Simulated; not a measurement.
## Run report: AlN$_{2}$H$_{6}$Cl, molecular dynamics (part 1 of 3)

System: AlN$_{2}$H$_{6}$Cl.
Method: RKS B3LYP-D4/def2-SVP.

It belongs to a series of runs on one base structure; here: dynamics from the highest image of the converged band.

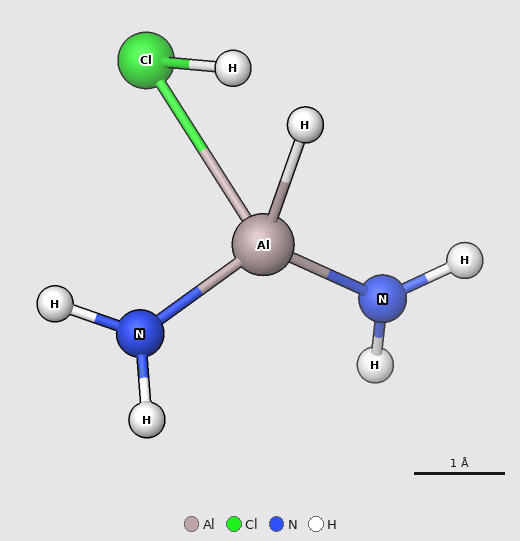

**Figure 1.** The starting structure (ball-and-stick view, seen at a tilt). Sticks mark near contacts. Bond lengths as drawn: Al–Cl 2.61 Å, Al–H 1.66 Å, Al–N 1.77 Å, Cl–H 1.43 Å and H–N 1.01 to 1.02 Å.

Summary:

- outcome: finished
- mean temperature over the second half: 958 K
- trajectory: 200 steps, 100 fs
- ensemble: nve
- temperature in the input: 100.0 K
- time step: 0.5 fs
- potential energy (last step): −22193.1476 eV
- mean-field energy (last step): −22192.8934 eV
- largest force (length of the vector) (last step): 2.609 eV/Å
- hardware: 2 threads of Arm Neoverse V2, 24 GiB of memory available, shared host
- wall time: 6.4 min (CPU time 12 min)
- peak memory: 0.19 GiB

Remarks:

So short a trajectory is not equilibrated.

The input:
```yaml
crystal:
  periodic: [false, false, false]
  atoms:
    - { symbol: Al, position_ang: [-0.012521, 0.528043, -0.294018] }
    - { symbol: Cl, position_ang: [0.293631, 0.376904, 2.296907] }
    - { symbol: "N", position_ang: [1.561507, -0.114286, -0.800993] }
    - { symbol: H, position_ang: [1.800542, -0.351076, -1.758397] }
    - { symbol: H, position_ang: [2.373315, -0.214923, -0.20115] }
    - { symbol: "N", position_ang: [-1.562312, -0.035234, -0.939613] }
    - { symbol: H, position_ang: [-1.742064, -0.977962, -1.270795] }
    - { symbol: H, position_ang: [-2.426635, 0.496052, -0.911881] }
    - { symbol: H, position_ang: [-0.164043, 2.056343, 0.328889] }
    - { symbol: H, position_ang: [0.032979, 1.501237, 1.456049] }
basis:
  gaussian: { orbitals: def2-SVP }
hamiltonian:
  xc: b3lyp
  dispersion: d4
md:
  timestep: 0.5
  n_steps: 200
  ensemble: nve
  temperature: 100.0
  initial_velocities: maxwell_boltzmann
  seed: 11462
```

Command:
```bash
dft run input.yaml --threads 2 --pin off --max-ram 3072MiB --backend cpu --events-out ev --progress --plain --runs-dir out
```

Output:
```
Engine: dft, aarch64-unknown-linux-gnu
Functional definition: B3LYP
  parameter a0 = 0.2
  parameter ax = 0.72
  parameter ac = 0.81
  exchange = (1 - a0 - ax)*slater_x + ax*b88_x + a0*exact_x
  correlation = (1 - ac)*vwn_rpa_c + ac*lyp_c
985 factors; integrals over basis functions are off by at most 4.8e-4 eV
mean field evaluation 1: about -22178.5843 eV, gradient 8.1e1 eV
mean field evaluation 2: about -22150.8063 eV, gradient 1.3e2 eV
mean field evaluation 4: about -22191.8291 eV, gradient 3.0e0 eV
mean field evaluation 8: about -22191.8629 eV, gradient 2.4e-1 eV
mean field evaluation 16: about -22191.8631 eV, gradient 8.9e-5 eV
mean field -22191.86309147 eV, -815.5359264264 hartree, gradient 8.9e-5 eV, S^2 0.000000; 0 other end points of the search recorded, 0 dependent functions left out
the calculation of the forces begins
reference -22191.86335842 eV, -815.5359362367 hartree; 25, 25 occupied and 69, 69 virtual orbitals, 985 factors
md step     0: t =     0.00 fs  T =   100.0 K  F+E_penalty+E_count = -22192.16620078 eV  E_kin = 0.103408 eV  conserved = -22192.06279278 eV  (26 SCF iters)
these checks for a lower state are left out or cut short: starts, cluster_reference, orbital_swaps, neighbouring_geometries, increment
985 factors; integrals over basis functions are off by at most 4.8e-4 eV
mean field -22191.86233341 eV, -815.5358985681 hartree, gradient 8.3e-6 eV, S^2 0.000000; 0 other end points of the search recorded, 0 dependent functions left out
the calculation of the forces begins
reference -22191.86260052 eV, -815.5359083845 hartree; 25, 25 occupied and 69, 69 virtual orbitals, 985 factors
md step     1: t =     0.50 fs  T =    99.4 K  F+E_penalty+E_count = -22192.16554600 eV  E_kin = 0.102759 eV  conserved = -22192.06278711 eV  (24 SCF iters)
[... from here on the SCF iterations and repeated set-up lines of each step are left out, up to the last step ...]
md step     2: t =     1.00 fs  T =    97.7 K  F+E_penalty+E_count = -22192.16377161 eV  E_kin = 0.101005 eV  conserved = -22192.06276658 eV  (23 SCF iters)
md step     3: t =     1.50 fs  T =    95.2 K  F+E_penalty+E_count = -22192.16121058 eV  E_kin = 0.098471 eV  conserved = -22192.06273981 eV  (23 SCF iters)
md step     4: t =     2.00 fs  T =    92.4 K  F+E_penalty+E_count = -22192.15829020 eV  E_kin = 0.095572 eV  conserved = -22192.06271794 eV  (25 SCF iters)
md step     5: t =     2.50 fs  T =    89.6 K  F+E_penalty+E_count = -22192.15536401 eV  E_kin = 0.092656 eV  conserved = -22192.06270824 eV  (25 SCF iters)
md step     6: t =     3.00 fs  T =    86.9 K  F+E_penalty+E_count = -22192.15259618 eV  E_kin = 0.089885 eV  conserved = -22192.06271156 eV  (24 SCF iters)
md step     7: t =     3.50 fs  T =    84.4 K  F+E_penalty+E_count = -22192.14994903 eV  E_kin = 0.087227 eV  conserved = -22192.06272159 eV  (24 SCF iters)
md step     8: t =     4.00 fs  T =    81.8 K  F+E_penalty+E_count = -22192.14727842 eV  E_kin = 0.084550 eV  conserved = -22192.06272841 eV  (24 SCF iters)
md step     9: t =     4.50 fs  T =    79.1 K  F+E_penalty+E_count = -22192.14448535 eV  E_kin = 0.081762 eV  conserved = -22192.06272369 eV  (24 SCF iters)
md step    10: t =     5.00 fs  T =    76.3 K  F+E_penalty+E_count = -22192.14164682 eV  E_kin = 0.078942 eV  conserved = -22192.06270446 eV  (23 SCF iters)
md step    11: t =     5.50 fs  T =    73.9 K  F+E_penalty+E_count = -22192.13906276 eV  E_kin = 0.076388 eV  conserved = -22192.06267470 eV  (24 SCF iters)
md step    12: t =     6.00 fs  T =    72.1 K  F+E_penalty+E_count = -22192.13719554 eV  E_kin = 0.074552 eV  conserved = -22192.06264351 eV  (24 SCF iters)
md step    13: t =     6.50 fs  T =    71.5 K  F+E_penalty+E_count = -22192.13652866 eV  E_kin = 0.073907 eV  conserved = -22192.06262133 eV  (24 SCF iters)
md step    14: t =     7.00 fs  T =    72.3 K  F+E_penalty+E_count = -22192.13740542 eV  E_kin = 0.074790 eV  conserved = -22192.06261533 eV  (24 SCF iters)
md step    15: t =     7.50 fs  T =    74.7 K  F+E_penalty+E_count = -22192.13991702 eV  E_kin = 0.077290 eV  conserved = -22192.06262677 eV  (24 SCF iters)
md step    16: t =     8.00 fs  T =    78.6 K  F+E_penalty+E_count = -22192.14388650 eV  E_kin = 0.081236 eV  conserved = -22192.06265008 eV  (24 SCF iters)
md step    17: t =     8.50 fs  T =    83.4 K  F+E_penalty+E_count = -22192.14895617 eV  E_kin = 0.086281 eV  conserved = -22192.06267563 eV  (24 SCF iters)
md step    18: t =     9.00 fs  T =    89.0 K  F+E_penalty+E_count = -22192.15473903 eV  E_kin = 0.092045 eV  conserved = -22192.06269387 eV  (24 SCF iters)
md step    19: t =     9.50 fs  T =    95.0 K  F+E_penalty+E_count = -22192.16096869 eV  E_kin = 0.098269 eV  conserved = -22192.06269974 eV  (24 SCF iters)
md step    20: t =    10.00 fs  T =   101.4 K  F+E_penalty+E_count = -22192.16758080 eV  E_kin = 0.104886 eV  conserved = -22192.06269476 eV  (29 SCF iters)
md step    21: t =    10.50 fs  T =   108.3 K  F+E_penalty+E_count = -22192.17469073 eV  E_kin = 0.112004 eV  conserved = -22192.06268648 eV  (28 SCF iters)
md step    22: t =    11.00 fs  T =   115.8 K  F+E_penalty+E_count = -22192.18247942 eV  E_kin = 0.119795 eV  conserved = -22192.06268411 eV  (28 SCF iters)
md step    23: t =    11.50 fs  T =   124.1 K  F+E_penalty+E_count = -22192.19104897 eV  E_kin = 0.128355 eV  conserved = -22192.06269399 eV  (29 SCF iters)
md step    24: t =    12.00 fs  T =   133.1 K  F+E_penalty+E_count = -22192.20032534 eV  E_kin = 0.137610 eV  conserved = -22192.06271537 eV  (29 SCF iters)
md step    25: t =    12.50 fs  T =   142.5 K  F+E_penalty+E_count = -22192.21006841 eV  E_kin = 0.147329 eV  conserved = -22192.06273982 eV  (29 SCF iters)
md step    26: t =    13.00 fs  T =   152.1 K  F+E_penalty+E_count = -22192.21999849 eV  E_kin = 0.157244 eV  conserved = -22192.06275484 eV  (29 SCF iters)
md step    27: t =    13.50 fs  T =   161.7 K  F+E_penalty+E_count = -22192.22999049 eV  E_kin = 0.167242 eV  conserved = -22192.06274813 eV  (29 SCF iters)
md step    28: t =    14.00 fs  T =   171.7 K  F+E_penalty+E_count = -22192.24025280 eV  E_kin = 0.177538 eV  conserved = -22192.06271466 eV  (29 SCF iters)
md step    29: t =    14.50 fs  T =   182.5 K  F+E_penalty+E_count = -22192.25139264 eV  E_kin = 0.188732 eV  conserved = -22192.06266078 eV  (29 SCF iters)
md step    30: t =    15.00 fs  T =   195.1 K  F+E_penalty+E_count = -22192.26430770 eV  E_kin = 0.201704 eV  conserved = -22192.06260352 eV  (29 SCF iters, 3 dispersion substeps)
md step    31: t =    15.50 fs  T =   210.2 K  F+E_penalty+E_count = -22192.27991503 eV  E_kin = 0.217349 eV  conserved = -22192.06256558 eV  (25 SCF iters, 3 dispersion substeps)
md step    32: t =    16.00 fs  T =   228.5 K  F+E_penalty+E_count = -22192.29880558 eV  E_kin = 0.236241 eV  conserved = -22192.06256507 eV  (25 SCF iters, 3 dispersion substeps)
md step    33: t =    16.50 fs  T =   249.8 K  F+E_penalty+E_count = -22192.32096987 eV  E_kin = 0.258363 eV  conserved = -22192.06260708 eV  (25 SCF iters, 3 dispersion substeps)
md step    34: t =    17.00 fs  T =   273.7 K  F+E_penalty+E_count = -22192.34573080 eV  E_kin = 0.283051 eV  conserved = -22192.06267939 eV  (25 SCF iters, 3 dispersion substeps)
md step    35: t =    17.50 fs  T =   299.0 K  F+E_penalty+E_count = -22192.37194288 eV  E_kin = 0.309187 eV  conserved = -22192.06275602 eV  (25 SCF iters, 3 dispersion substeps)
md step    36: t =    18.00 fs  T =   324.5 K  F+E_penalty+E_count = -22192.39839510 eV  E_kin = 0.335587 eV  conserved = -22192.06280829 eV  (25 SCF iters, 3 dispersion substeps)
md step    37: t =    18.50 fs  T =   349.5 K  F+E_penalty+E_count = -22192.42425450 eV  E_kin = 0.361437 eV  conserved = -22192.06281702 eV  (25 SCF iters, 3 dispersion substeps)
md step    38: t =    19.00 fs  T =   373.8 K  F+E_penalty+E_count = -22192.44936916 eV  E_kin = 0.386590 eV  conserved = -22192.06277907 eV  (29 SCF iters, 3 dispersion substeps)
md step    39: t =    19.50 fs  T =   398.0 K  F+E_penalty+E_count = -22192.47431787 eV  E_kin = 0.411610 eV  conserved = -22192.06270824 eV  (29 SCF iters, 3 dispersion substeps)
md step    40: t =    20.00 fs  T =   423.1 K  F+E_penalty+E_count = -22192.50019500 eV  E_kin = 0.437565 eV  conserved = -22192.06262953 eV  (29 SCF iters, 3 dispersion substeps)
md step    41: t =    20.50 fs  T =   450.3 K  F+E_penalty+E_count = -22192.52821760 eV  E_kin = 0.465647 eV  conserved = -22192.06257102 eV  (29 SCF iters, 3 dispersion substeps)
md step    42: t =    21.00 fs  T =   480.4 K  F+E_penalty+E_count = -22192.55928931 eV  E_kin = 0.496733 eV  conserved = -22192.06255581 eV  (28 SCF iters, 3 dispersion substeps)
md step    43: t =    21.50 fs  T =   513.6 K  F+E_penalty+E_count = -22192.59365044 eV  E_kin = 0.531053 eV  conserved = -22192.06259734 eV  (29 SCF iters, 3 dispersion substeps)
md step    44: t =    22.00 fs  T =   549.3 K  F+E_penalty+E_count = -22192.63069289 eV  E_kin = 0.567997 eV  conserved = -22192.06269607 eV  (29 SCF iters, 3 dispersion substeps)
md step    45: t =    22.50 fs  T =   586.2 K  F+E_penalty+E_count = -22192.66898140 eV  E_kin = 0.606147 eV  conserved = -22192.06283452 eV  (29 SCF iters, 3 dispersion substeps)
md step    46: t =    23.00 fs  T =   622.4 K  F+E_penalty+E_count = -22192.70654871 eV  E_kin = 0.643577 eV  conserved = -22192.06297159 eV  (29 SCF iters, 3 dispersion substeps)
md step    47: t =    23.50 fs  T =   656.1 K  F+E_penalty+E_count = -22192.74154936 eV  E_kin = 0.678505 eV  conserved = -22192.06304448 eV  (29 SCF iters, 3 dispersion substeps)
md step    48: t =    24.00 fs  T =   686.8 K  F+E_penalty+E_count = -22192.77321158 eV  E_kin = 0.710217 eV  conserved = -22192.06299451 eV  (29 SCF iters, 3 dispersion substeps)
md step    49: t =    24.50 fs  T =   715.5 K  F+E_penalty+E_count = -22192.80265686 eV  E_kin = 0.739837 eV  conserved = -22192.06281975 eV  (28 SCF iters, 3 dispersion substeps)
md step    50: t =    25.00 fs  T =   744.8 K  F+E_penalty+E_count = -22192.83281146 eV  E_kin = 0.770196 eV  conserved = -22192.06261568 eV  (29 SCF iters, 3 dispersion substeps)
md step    51: t =    25.50 fs  T =   777.8 K  F+E_penalty+E_count = -22192.86688715 eV  E_kin = 0.804352 eV  conserved = -22192.06253561 eV  (29 SCF iters, 3 dispersion substeps)
md step    52: t =    26.00 fs  T =   815.6 K  F+E_penalty+E_count = -22192.90610037 eV  E_kin = 0.843435 eV  conserved = -22192.06266548 eV  (28 SCF iters, 3 dispersion substeps)
md step    53: t =    26.50 fs  T =   856.3 K  F+E_penalty+E_count = -22192.94845800 eV  E_kin = 0.885526 eV  conserved = -22192.06293189 eV  (29 SCF iters, 3 dispersion substeps)
md step    54: t =    27.00 fs  T =   896.2 K  F+E_penalty+E_count = -22192.98987048 eV  E_kin = 0.926709 eV  conserved = -22192.06316168 eV  (29 SCF iters, 3 dispersion substeps)
md step    55: t =    27.50 fs  T =   931.8 K  F+E_penalty+E_count = -22193.02674117 eV  E_kin = 0.963515 eV  conserved = -22192.06322585 eV  (30 SCF iters, 3 dispersion substeps)
md step    56: t =    28.00 fs  T =   962.1 K  F+E_penalty+E_count = -22193.05796698 eV  E_kin = 0.994852 eV  conserved = -22192.06311461 eV  (30 SCF iters, 3 dispersion substeps)
md step    57: t =    28.50 fs  T =   988.5 K  F+E_penalty+E_count = -22193.08514904 eV  E_kin = 1.022237 eV  conserved = -22192.06291188 eV  (29 SCF iters, 3 dispersion substeps)
md step    58: t =    29.00 fs  T =  1014.0 K  F+E_penalty+E_count = -22193.11132505 eV  E_kin = 1.048601 eV  conserved = -22192.06272426 eV  (29 SCF iters, 3 dispersion substeps)
md step    59: t =    29.50 fs  T =  1041.2 K  F+E_penalty+E_count = -22193.13930106 eV  E_kin = 1.076669 eV  conserved = -22192.06263189 eV  (29 SCF iters, 3 dispersion substeps)
md step    60: t =    30.00 fs  T =  1071.3 K  F+E_penalty+E_count = -22193.17043736 eV  E_kin = 1.107764 eV  conserved = -22192.06267296 eV  (28 SCF iters, 3 dispersion substeps)
md step    61: t =    30.50 fs  T =  1103.7 K  F+E_penalty+E_count = -22193.20410847 eV  E_kin = 1.141266 eV  conserved = -22192.06284273 eV  (28 SCF iters, 3 dispersion substeps)
md step    62: t =    31.00 fs  T =  1136.0 K  F+E_penalty+E_count = -22193.23776579 eV  E_kin = 1.174680 eV  conserved = -22192.06308542 eV  (28 SCF iters, 3 dispersion substeps)
md step    63: t =    31.50 fs  T =  1164.8 K  F+E_penalty+E_count = -22193.26777156 eV  E_kin = 1.204483 eV  conserved = -22192.06328900 eV  (29 SCF iters, 3 dispersion substeps)
md step    64: t =    32.00 fs  T =  1187.4 K  F+E_penalty+E_count = -22193.29114416 eV  E_kin = 1.227823 eV  conserved = -22192.06332153 eV  (29 SCF iters, 3 dispersion substeps)
md step    65: t =    32.50 fs  T =  1203.4 K  F+E_penalty+E_count = -22193.30757046 eV  E_kin = 1.244445 eV  conserved = -22192.06312498 eV  (29 SCF iters, 3 dispersion substeps)
md step    66: t =    33.00 fs  T =  1215.9 K  F+E_penalty+E_count = -22193.32018472 eV  E_kin = 1.257375 eV  conserved = -22192.06280962 eV  (29 SCF iters, 3 dispersion substeps)
md step    67: t =    33.50 fs  T =  1229.3 K  F+E_penalty+E_count = -22193.33380837 eV  E_kin = 1.271190 eV  conserved = -22192.06261807 eV  (26 SCF iters, 3 dispersion substeps)
md step    68: t =    34.00 fs  T =  1246.1 K  F+E_penalty+E_count = -22193.35133348 eV  E_kin = 1.288614 eV  conserved = -22192.06271928 eV  (25 SCF iters, 3 dispersion substeps)
md step    69: t =    34.50 fs  T =  1265.1 K  F+E_penalty+E_count = -22193.37127147 eV  E_kin = 1.308236 eV  conserved = -22192.06303512 eV  (26 SCF iters, 3 dispersion substeps)
md step    70: t =    35.00 fs  T =  1281.9 K  F+E_penalty+E_count = -22193.38889515 eV  E_kin = 1.325572 eV  conserved = -22192.06332295 eV  (27 SCF iters, 3 dispersion substeps)
md step    71: t =    35.50 fs  T =  1292.4 K  F+E_penalty+E_count = -22193.39981590 eV  E_kin = 1.336411 eV  conserved = -22192.06340472 eV  (27 SCF iters, 3 dispersion substeps)
md step    72: t =    36.00 fs  T =  1295.3 K  F+E_penalty+E_count = -22193.40272788 eV  E_kin = 1.339453 eV  conserved = -22192.06327500 eV  (27 SCF iters, 3 dispersion substeps)
md step    73: t =    36.50 fs  T =  1292.5 K  F+E_penalty+E_count = -22193.39958876 eV  E_kin = 1.336542 eV  conserved = -22192.06304677 eV  (27 SCF iters, 3 dispersion substeps)
md step    74: t =    37.00 fs  T =  1287.2 K  F+E_penalty+E_count = -22193.39393004 eV  E_kin = 1.331085 eV  conserved = -22192.06284472 eV  (26 SCF iters, 3 dispersion substeps)
md step    75: t =    37.50 fs  T =  1282.4 K  F+E_penalty+E_count = -22193.38888415 eV  E_kin = 1.326129 eV  conserved = -22192.06275494 eV  (26 SCF iters, 3 dispersion substeps)
md step    76: t =    38.00 fs  T =  1279.5 K  F+E_penalty+E_count = -22193.38587695 eV  E_kin = 1.323065 eV  conserved = -22192.06281220 eV  (26 SCF iters, 3 dispersion substeps)
md step    77: t =    38.50 fs  T =  1277.6 K  F+E_penalty+E_count = -22193.38410268 eV  E_kin = 1.321102 eV  conserved = -22192.06300106 eV  (26 SCF iters, 3 dispersion substeps)
md step    78: t =    39.00 fs  T =  1274.1 K  F+E_penalty+E_count = -22193.38073325 eV  E_kin = 1.317491 eV  conserved = -22192.06324239 eV  (25 SCF iters, 3 dispersion substeps)
md step    79: t =    39.50 fs  T =  1265.6 K  F+E_penalty+E_count = -22193.37214050 eV  E_kin = 1.308743 eV  conserved = -22192.06339797 eV  (26 SCF iters, 3 dispersion substeps)
md step    80: t =    40.00 fs  T =  1250.1 K  F+E_penalty+E_count = -22193.35605331 eV  E_kin = 1.292715 eV  conserved = -22192.06333812 eV  (27 SCF iters, 3 dispersion substeps)
md step    81: t =    40.50 fs  T =  1228.6 K  F+E_penalty+E_count = -22193.33350653 eV  E_kin = 1.270449 eV  conserved = -22192.06305751 eV  (30 SCF iters, 3 dispersion substeps)
md step    82: t =    41.00 fs  T =  1205.0 K  F+E_penalty+E_count = -22193.30880147 eV  E_kin = 1.246058 eV  conserved = -22192.06274367 eV  (29 SCF iters, 3 dispersion substeps)
md step    83: t =    41.50 fs  T =  1183.7 K  F+E_penalty+E_count = -22193.28667374 eV  E_kin = 1.224028 eV  conserved = -22192.06264613 eV  (28 SCF iters, 3 dispersion substeps)
md step    84: t =    42.00 fs  T =  1166.1 K  F+E_penalty+E_count = -22193.26864560 eV  E_kin = 1.205814 eV  conserved = -22192.06283168 eV  (29 SCF iters, 3 dispersion substeps)
md step    85: t =    42.50 fs  T =  1149.8 K  F+E_penalty+E_count = -22193.25206032 eV  E_kin = 1.188947 eV  conserved = -22192.06311373 eV  (29 SCF iters, 3 dispersion substeps)
```
